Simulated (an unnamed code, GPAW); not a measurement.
**Ballistic transport through CO in line between two Re chains, cheap and dear**

How well does CO in line between two Re chains conduct at low bias, and how far do basis and functional move the answer?

Main program and level: GPAW 26.7.0 and the unnamed code; unnamed-code plane waves; Landauer transmission by layers, zero bias, in the first sound run; inputs show where later runs differ.

## 1. Starting point

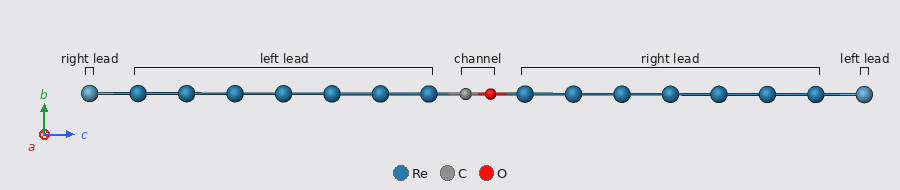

The cell as given, from the side, with the c axis across the page (rhenium blue, carbon grey, oxygen red). Some periodic images of atoms are drawn too.

The cell holds 16 atoms: 14 Re, 1 C and 1 O. Its edges and angles: a = 9.000 Å, b = 9.000 Å, c = 33.713 Å, α = 90.0°, β = 90.0°, γ = 90.0°. Regions: left lead, 7 atoms (7 Re); channel, 2 atoms (1 C and 1 O); right lead, 7 atoms (7 Re). Vacuum lies along a and b. The structure is stacked along c, and the current runs across the ab planes.

## 2. Plane waves, PBE

Plane waves give the reference curve, free of the bias of atom-centred orbitals.

Input file input.yaml:

```yaml
crystal:
  lattice:
    - [9.0, 0.0, 0.0]
    - [0.0, 9.0, 0.0]
    - [0.0, 0.0, 33.7129]
  atoms:
    - { symbol: Re, position: [0.5, 0.5, 0.0333700156] }
    - { symbol: Re, position: [0.5, 0.5, 0.1001100469] }
    - { symbol: Re, position: [0.5, 0.5, 0.1668500782] }
    - { symbol: Re, position: [0.5, 0.5, 0.2335901094] }
    - { symbol: Re, position: [0.5, 0.5, 0.3003301407] }
    - { symbol: Re, position: [0.5, 0.5, 0.367070172] }
    - { symbol: Re, position: [0.5, 0.5, 0.4338102032] }
    - { symbol: C, position: [0.5, 0.5, 0.4844288092] }
    - { symbol: O, position: [0.5, 0.5, 0.518837003] }
    - { symbol: Re, position: [0.5, 0.5, 0.5661897968] }
    - { symbol: Re, position: [0.5, 0.5, 0.632929828] }
    - { symbol: Re, position: [0.5, 0.5, 0.6996698593] }
    - { symbol: Re, position: [0.5, 0.5, 0.7664098906] }
    - { symbol: Re, position: [0.5, 0.5, 0.8331499218] }
    - { symbol: Re, position: [0.5, 0.5, 0.8998899531] }
    - { symbol: Re, position: [0.5, 0.5, 0.9666299844] }
kpoints:
  mp_grid: { grid: [1, 1, 3] }
hamiltonian:
  xc: pbe
scf:
  occupations: { method: fermi_dirac, width: 0.1 }
output:
  transmission:
    leads: [[0, 1]]
    e_range: [-3, 3]
    de: 0.075
    kmesh: [1, 1]
    reduced_basis: true
  write_potential: true
  write_density: true
  volumetric_format: npy
  elf: true
```

On the command line:

```bash
$ dft run input.yaml --threads 2 --pin off --max-ram 4096MiB --backend cpu --events-out ev --progress --plain --runs-dir out
```

Numbers of over 12 decimals in the logs are rounded to 6 here.

Log:

```text
Engine: dft, aarch64-unknown-linux-gnu
Pseudopotentials: kind: paw
Pseudopotential: Re, paw, valence charge 15, recommended cutoff 420 eV (normal), Re.paw
Pseudopotential: C, paw, valence charge 4, recommended cutoff 420 eV (normal), C.paw
Pseudopotential: O, paw, valence charge 6, recommended cutoff 420 eV (normal), O.paw
Functional definition: PBE
  parameter kappa = 0.804
  parameter beta = 0.066725
  exchange = pbe_x(kappa = kappa, mu = beta*pi^2/3)
  correlation = pbe_c(beta = beta)
Crystal: 16 atoms, lattice volume = 2730.745 Å³
Basis set: ecut = 420 eV, 53421 PW (Γ)
Bands: 132, of which v1, the nominal top of the filled ones, is band 110 counted from 1 (109 counted from 0)
Symmetry: 8 space group operations
Space group: P4mm (ITA 99), of the structure as read, at distance tolerance 1.4e-4 Å
k-points: 2 of 3 (time reversal used)
Non-local potential: Re, projectors of the file, l = 0: 3, l = 1: 2, l = 2: 2, l = 3: 1
Non-local potential: C, projectors of the file, l = 0: 2, l = 1: 2, l = 2: 1
Non-local potential: O, projectors of the file, l = 0: 2, l = 1: 2, l = 2: 1
PAW form: soft (Blöchl's): semilocal exchange-correlation on the pseudo side does not see the compensation charge
PAW one-centre angular grid: Re, 590 points (default); XC on 64 Gauss nodes
PAW one-centre angular grid: C, 110 points (default); XC on 64 Gauss nodes
PAW one-centre angular grid: O, 110 points (default); XC on 64 Gauss nodes
Initial density: superposition of atomic densities (neutral atoms: chi_scale 0, normalization atom), corrected by the library's trained network
Initial wavefunctions: pseudopotential atomic-orbital guess
Functional: x = pbe(κ = 0.804, μ = 0.219515), c = pbe(β = 0.066725)
SCF iter   1: F=—  HF=-152891.465643 eV  |F-HF|=—  |Δ(HF+E_count)|=         —  Δρ=1.10e-2  dr2=2.42e1  ethr=1.77e-3  ⟨swp⟩=7.0  Hψ=1089  notcnv=0
preconditioner: auto → LDOS  [metal: Δε(μ)=0.073 eV  Ē_g=3.306 eV  σ=0.100 eV  W_gap=0.18  n_scr=278 (ndim 8)  ℏωp=7.3 eV  f_vac=0.730  D(μ)=30.44/eV (n_scr^D=122)  β→1.0]
SCF iter   2: F=—  HF=-152891.814723 eV  |F-HF|=—  |Δ(HF+E_count)|=   3.49e-1  Δρ=1.16e-2  dr2=8.02e0  ethr=1.77e-3  ⟨swp⟩=3.0  Hψ=546  notcnv=0
SCF iter   3: F=—  HF=-152891.157847 eV  |F-HF|=—  |Δ(HF+E_count)|=   6.57e-1  Δρ=2.62e-3  dr2=4.71e-1  ethr=1.77e-3  ⟨swp⟩=3.5  Hψ=565  notcnv=0
SCF iter   4: F=—  HF=-152891.157585 eV  |F-HF|=—  |Δ(HF+E_count)|=   2.62e-4  Δρ=1.01e-3  dr2=6.70e-2  ethr=2.14e-4  ⟨swp⟩=2.5  Hψ=287  notcnv=0
SCF iter   5: F=—  HF=-152891.158793 eV  |F-HF|=—  |Δ(HF+E_count)|=   1.21e-3  Δρ=5.85e-4  dr2=2.83e-2  ethr=3.05e-5  ⟨swp⟩=1.5  Hψ=265  notcnv=0
SCF iter   6: F=—  HF=-152891.158978 eV  |F-HF|=—  |Δ(HF+E_count)|=   1.85e-4  Δρ=2.20e-4  dr2=3.40e-3  ethr=1.28e-5  ⟨swp⟩=1.0  Hψ=264  notcnv=0
SCF iter   7: F=—  HF=-152891.159334 eV  |F-HF|=—  |Δ(HF+E_count)|=   3.56e-4  Δρ=8.77e-5  dr2=5.64e-4  ethr=1.55e-6  ⟨swp⟩=1.0  Hψ=264  notcnv=0
SCF iter   8: F=—  HF=-152891.159424 eV  |F-HF|=—  |Δ(HF+E_count)|=   9.03e-5  Δρ=3.23e-5  dr2=9.02e-5  ethr=2.56e-7  ⟨swp⟩=2.0  Hψ=329  notcnv=0
SCF iter   9: F=—  HF=-152891.159843 eV  |F-HF|=—  |Δ(HF+E_count)|=   4.19e-4  Δρ=1.12e-5  dr2=1.31e-5  ethr=4.10e-8  ⟨swp⟩=2.0  Hψ=363  notcnv=0
SCF iter  10: F=—  HF=-152891.159846 eV  |F-HF|=—  |Δ(HF+E_count)|=   2.12e-6  Δρ=4.73e-6  dr2=1.26e-6  ethr=5.95e-9  ⟨swp⟩=2.0  Hψ=267  notcnv=0
SCF iter  11: F=—  HF=-152891.159846 eV  |F-HF|=—  |Δ(HF+E_count)|=   6.27e-7  Δρ=2.60e-6  dr2=1.84e-7  ethr=5.73e-10  ⟨swp⟩=2.0  Hψ=381  notcnv=0
SCF iter  12: F=-152891.159847 eV  HF=-152891.159847 eV  |F-HF|=1.75e-7  |Δ(HF+E_count)|=   3.44e-7  Δρ=1.52e-6  dr2=5.00e-8  ethr=4.55e-11  ⟨swp⟩=4.0  Hψ=556  notcnv=0
SCF 1 converged in 12 iterations: F = -152891.159847 eV  dr2 = 5.00e-8
  greatest PAW one-centre occupation: 1.000 electrons in one spin orbital (limit 2), on the Re atom at site 9 (counted from 0), in its partial waves of l = 0
transmission: 7 of 64 steps passed
transmission: 13 of 64 steps passed
[...]
transmission: 64 of 64 steps passed
WARN: The input density's exchange-correlation potential varies sharply where the density is thin. Do not read a vacuum level from v_tot or v_xc, or from such a field of the output density. On a cell that repeats whose density bears no net charge and no dipole along the vacuum's axis use v_es (v_loc + v_h of the components); under efield.dipole_correction with no amplitude use v_es + v_field, which holds any external [...]
SCF converged after 12 iterations
the last check of whether an eigenvalue changes by more than its tolerance under the output density was not made (no_room)
Free energy (F): -152891.159847 eV
Harris-Foulkes:  -152891.159847 eV  (|F-HF|=1.75e-7)
Internal energy: -152890.139742 eV  (E = F + TS)
E sigma→0 (E₀):  -152890.649794 eV
Entropy (-TS):   -1.020105 eV (-63.757 meV/atom)
Fermi energy:    -2.678756 eV
--- Per-component energies (eV) ---
  E_band       = -6637.304183
  E_kinetic    = 7785.706973
  E_local      = -59064.968227  (includes V_loc(G=0)·N_el)
  E_nonlocal   = 854.922642
  E_hartree    = 25086.214868
  E_xc         = -5696.136397
  E_vxc        = -4302.298349  (∫ρ·V_xc dr)
  E_paw        = -121511.757321  (= ΣΔE_a)
  E_vpaw       = -2083.100649  (= ΣTr[D̂ρ^β])
  E_aug_tail   = 0.001573  (compensation charges beyond the density's cutoff)
  E_ewald      = -344.123853
  E_smearing   = -1.020105  (= −TS)
  E_closure    = -0.000000  (closes the sum)
  Σ components = -152891.159847   (vs F -152891.159847, Δ=0.00e0)
--- Band table (eV) ---
  k-point 0: bands = [... 106 lower, -2.7766, -2.7766, -2.7334, -2.7325, -2.5962, -2.5962, -2.5701, -2.5217, ... 18 higher]
  k-point 1: bands = [... 106 lower, -2.9645, -2.9559, -2.7406, -2.7395, -2.6801, -2.5141, -2.5133, -2.4370, ... 18 higher]
--- Transmission ---
  basis      : 717 plane waves across, 64 finite elements along
  points     : 1, standing for a mesh of 1 x 1
  energies   : 81 from -3.000000 to 3.000000 eV about the Fermi level, 0.075000 eV apart; the leads are filled to 0.000000 eV, and channels, transmission and decay are at -0.000000 eV
  crystal 0  : Re1, at the sites [0, 1], period 2.2500 Å, over 31.50 Å; its Hamiltonian steps by up to 7.5 meV
    offset         : up to 0.0000 Å between an atom of the period and one for which it stands
    channels       : 6.000000e0 a spin
    conductance    : none, the energies end too early or step too widely for 300 K: set another output.transmission.e_range or a lower de, or, where they end at an eighth of basis.ecutwfc, a higher one
  junction   : crystal 0 to crystal 0, 0.70 to 32.16 Å
    transmission   : 1.763065e0 a spin
    conductance    : none, the energies end too early or step too widely for 300 K: set another output.transmission.e_range or a lower de, or, where they end at an eighth of basis.ecutwfc, a higher one
```

The job ended after 34 min (2 threads of Arm Neoverse V2, shared host; peak memory 3.2 GiB).

This run has no spin polarisation, although Re can carry a moment.

This step gave:

```
free energy                                             : -152891.1598 eV
smearing term TS                                        : 1.020 eV
symmetry operations                                     : 8
lead level                                              : 0 eV from the Fermi level
transmission at the Fermi level (one spin)              : 1.763
open channels of the lead at the Fermi level (one spin) : 6
step of the potential along the lead                    : 7.5 meV
offset of the lead                                      : 0 Å
```

One spin. The transmission, zone mean by energy, zero at the Fermi level:

| energy (eV) | transmission, zone mean |
| --- | --- |
| -3.000 | 1.40 |
| -2.475 | 1.48 |
| -2.025 | 1.57 |
| -1.500 | 1.64 |
| -0.975 | 1.65 |
| -0.525 | 1.70 |
| 0.000 | 1.76 |
| 0.075 | 1.76 |
| 0.525 | 1.71 |
| 0.975 | 1.65 |
| 1.500 | 1.61 |
| 2.025 | 1.24 |
| 2.475 | 0.0516 |
| 3.000 | 0.0520 |

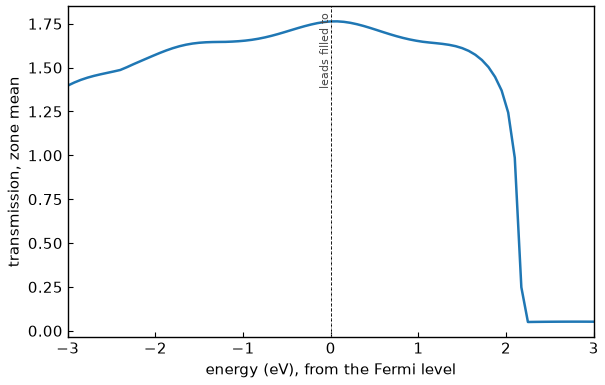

Transmission, zone mean against energy.

One spin. Open channels, zone mean against energy, zero at the Fermi level:

| energy (eV) | open channels, zone mean |
| --- | --- |
| -3.000 | 3 |
| -2.475 | 3 |
| -2.025 | 4 |
| -1.500 | 4 |
| -0.975 | 6 |
| -0.525 | 6 |
| 0.000 | 6 |
| 0.525 | 6 |
| 0.975 | 6 |
| 1.500 | 4 |
| 2.025 | 3 |
| 2.475 | 1 |
| 3.000 | 1 |

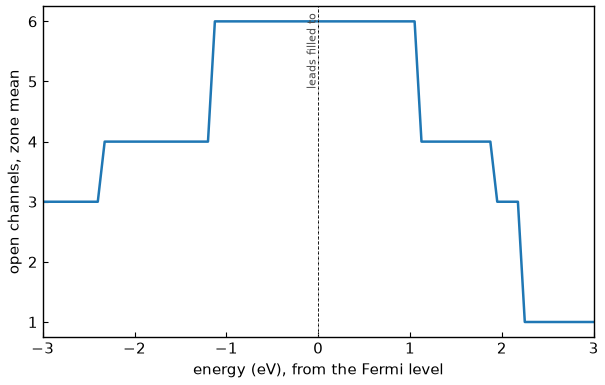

Open channels, zone mean, plotted against energy.

Crystal 0, spin -, k parallel (0, 0); distinct values, listed up to 1.5 1/Å. Table of Im kz of the slowest decaying states by energy, zero at the Fermi level:

| energy (eV) | decay 1 (Å⁻¹) | decay 2 (Å⁻¹) | decay 3 (Å⁻¹) | decay 4 (Å⁻¹) |
| --- | --- | --- | --- | --- |
| -3.000 | 0.436 | 0.842 | 0.843 | 1.32 |
| -2.475 | 0.188 | 0.720 | 0.721 | 1.26 |
| -2.025 | 0.589 | 0.590 | 1.21 | 1.31 |
| -1.500 | 0.369 | 0.37 | 1.15 | 1.26 |
| -0.975 | 1.09 | 1.20 | 1.32 | 1.44 |
| -0.525 | 1.03 | 1.15 | 1.27 | 1.40 |
| 0.000 | 0.962 | 1.09 | 1.22 | 1.35 |
| 0.525 | 0.884 | 1.02 | 1.16 | 1.30 |
| 0.975 | 0.810 | 0.963 | 1.11 | 1.26 |
| 1.500 | 0.331 | 0.331 | 0.712 | 0.887 |
| 2.025 | 0.0977 | 0.464 | 0.464 | 0.591 |
| 2.475 | 0.206 | 0.245 | 0.425 | 0.538 |
| 3.000 | 0.267 | 0.327 | 0.601 | 0.601 |

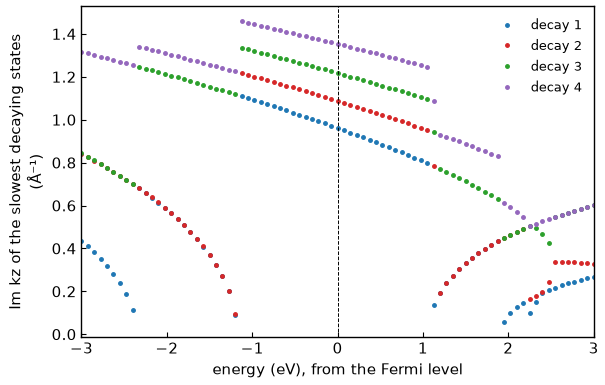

Im kz of the slowest decaying states, plotted against energy.

Crystal 0, spin -, k parallel (0, 0). Re kz of states that move upwards against energy, zero at the Fermi level:

| energy (eV) | channel 1 (Å⁻¹) | channel 2 (Å⁻¹) | channel 3 (Å⁻¹) | channel 4 (Å⁻¹) | channel 5 (Å⁻¹) | channel 6 (Å⁻¹) |
| --- | --- | --- | --- | --- | --- | --- |
| -3.000 | -0.990 | -0.990 | 0.495 | - | - | - |
| -2.475 | -0.887 | -0.887 | 0.539 | - | - | - |
| -2.025 | -0.811 | -0.811 | 0.315 | 0.575 | - | - |
| -1.500 | -0.730 | -0.730 | 0.507 | 0.618 | - | - |
| -0.975 | -0.654 | -0.654 | 0.303 | 0.305 | 0.627 | 0.680 |
| -0.525 | -0.592 | -0.592 | 0.556 | 0.556 | 0.674 | 0.769 |
| 0.000 | -0.520 | -0.520 | 0.714 | 0.775 | 0.775 | 0.878 |
| 0.525 | -0.447 | -0.447 | 0.752 | 0.983 | 0.988 | 0.988 |
| 0.975 | -0.381 | -0.381 | 0.783 | 1.08 | 1.24 | 1.24 |
| 1.500 | -0.290 | -0.290 | 0.820 | 1.20 | - | - |
| 2.025 | -0.149 | -0.149 | 0.857 | - | - | - |
| 2.475 | 0.890 | - | - | - | - | - |
| 3.000 | 0.929 | - | - | - | - | - |

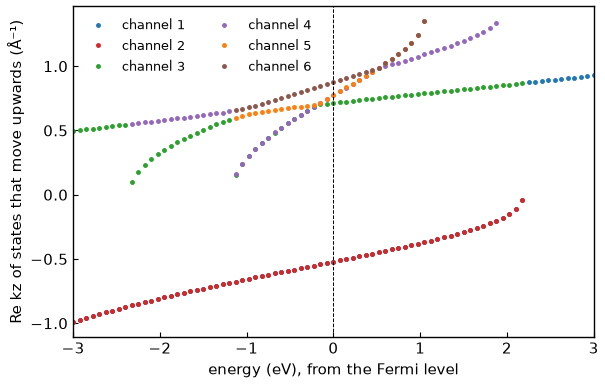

Re kz of states that move upwards against energy.

The electrostatic potential energy of an electron (with the applied field's), less the Fermi level, planar mean oscillates, so the rows of the table below give means over windows of 2.25 Å about each position, cut where the curve ends. Its first 14 maxima inside the range that stand out by 2 % of the span (Å: eV): 2.2: 4.45, 4.5: 4.47, 6.7: 4.44, 9.0: 4.46, 11.2: 4.44, 13.5: 4.40, 15.7: 4.37, 16.9: 4.09, 18.1: 4.01, 20.2: 4.48, 22.5: 4.42, 24.7: 4.45, 27.0: 4.46, 29.2: 4.45. Its first 14 minima: 1.1: 2.49, 3.4: 2.51, 5.6: 2.50, 7.9: 2.49, 10.1: 2.52, 12.4: 2.43, 14.6: 2.46, 16.4: 3.68, 17.6: 3.72, 19.1: 2.50, 21.4: 2.44, 23.6: 2.50, 25.8: 2.51, 28.1: 2.49.

Table of electrostatic potential energy of an electron (with the applied field's), less the Fermi level, planar mean by z; means over each step:

| z (Å) | electrostatic potential energy of an electron (with the applied field's), less the Fermi level, planar mean (eV) |
| --- | --- |
| 1.12 | 3.47 |
| 3.38 | 3.48 |
| 5.62 | 3.47 |
| 7.88 | 3.47 |
| 10.12 | 3.48 |
| 12.38 | 3.42 |
| 14.62 | 3.43 |
| 16.88 | 3.90 |
| 19.12 | 3.39 |
| 21.38 | 3.44 |
| 23.62 | 3.47 |
| 25.88 | 3.48 |
| 28.12 | 3.47 |
| 30.38 | 3.48 |
| 32.62 | 3.40 |

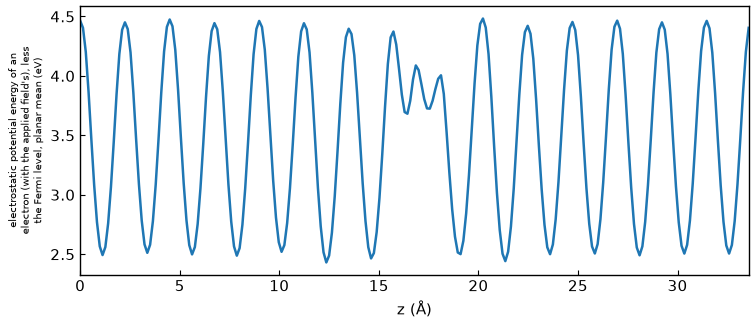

Electrostatic potential energy of an electron (with the applied field's), less the Fermi level, planar mean against z.

The valence density, planar mean oscillates, so the rows of the table below give means over windows of 2.25 Å about each position, cut where the curve ends. Its first 14 maxima inside the range that stand out by 2 % of the span (Å: e/Å³): 1.1: 0.145, 3.4: 0.145, 5.6: 0.145, 7.9: 0.145, 10.1: 0.146, 12.4: 0.144, 14.6: 0.145, 16.0: 0.0456, 17.6: 0.0854, 19.1: 0.149, 21.4: 0.145, 23.6: 0.145, 25.8: 0.146, 28.1: 0.145. Its first 14 minima: 2.2: 0.0323, 4.5: 0.0326, 6.7: 0.0323, 9.0: 0.0324, 11.2: 0.0328, 13.5: 0.0315, 15.6: 0.0389, 16.6: 0.0368, 18.1: 0.0388, 20.2: 0.0327, 22.5: 0.0324, 24.7: 0.0323, 27.0: 0.0325, 29.2: 0.0323.

Table of valence density, planar mean by z; means over each step:

| z (Å) | valence density, planar mean (e/Å³) |
| --- | --- |
| 1.12 | 0.0823 |
| 3.38 | 0.0824 |
| 5.62 | 0.0823 |
| 7.88 | 0.0823 |
| 10.12 | 0.0823 |
| 12.38 | 0.0823 |
| 14.62 | 0.0828 |
| 16.88 | 0.0538 |
| 19.12 | 0.0835 |
| 21.38 | 0.0822 |
| 23.62 | 0.0824 |
| 25.88 | 0.0823 |
| 28.12 | 0.0822 |
| 30.38 | 0.0824 |
| 32.62 | 0.0865 |

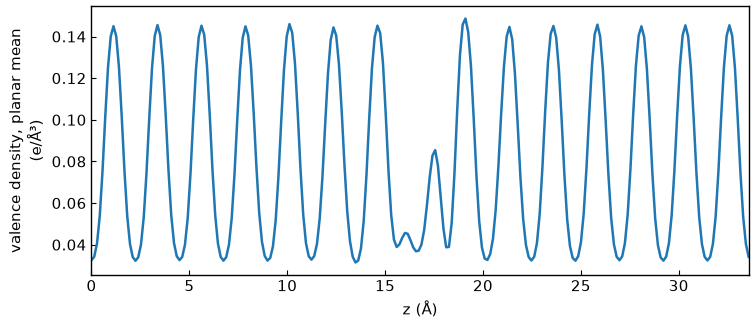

Valence density, planar mean against z.

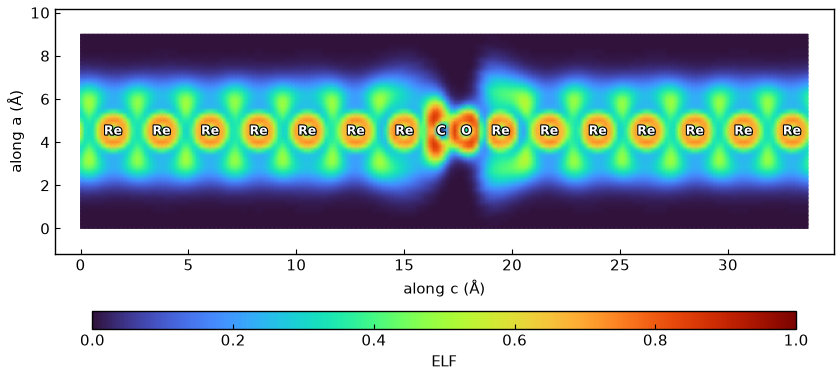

ELF in the ca plane at fractional y = 0.500, with atoms of Re and C and O within 0.2 Å of it. It is the smooth field of the valence electrons, not physical close to the nuclei.

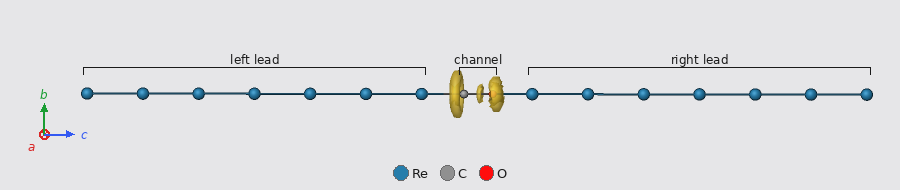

Surface of ELF = 0.78.

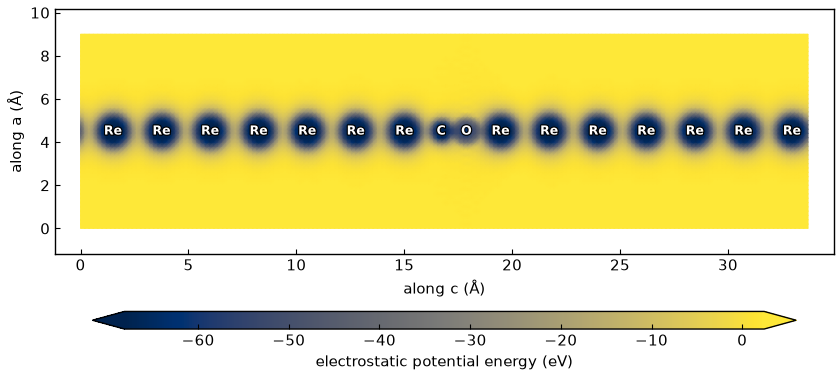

Electrostatic potential energy in the ca plane at fractional y = 0.500, with atoms of Re and C and O within 0.2 Å of it. With pseudopotentials it is smooth inside the atoms' cores, unlike the true potential.

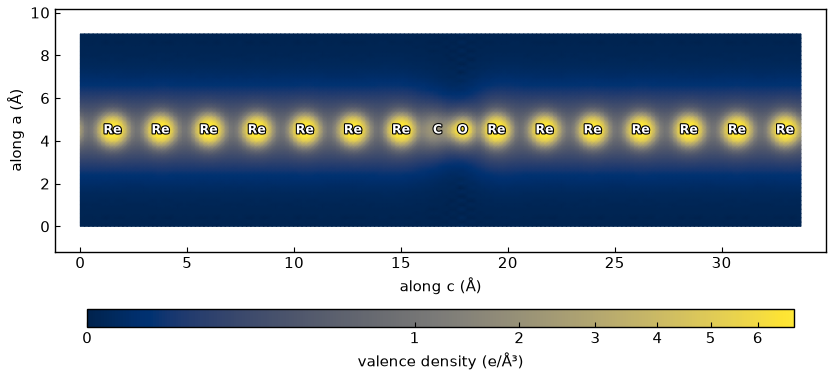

Valence density in the ca plane at fractional y = 0.500, with atoms of Re and C and O within 0.2 Å of it. It is the smooth field of the valence electrons, not physical close to the nuclei. The colour scale is stretched toward low values.

T at the Fermi level is 1.76 of 6 open channels a spin, without spin-orbit coupling, which is large for these atoms.

(Part 1 of 3 ends here.)

[Logs are printed without paths, hosts, clocks, repeated set-up lines and the standing remarks that a program may print on its own settings, such as how far it seeks lower states.]

[Hosts, paths, dates, database ids (printed as entryN), source tags and the programs' standing remarks are cut or masked in the printed files.]
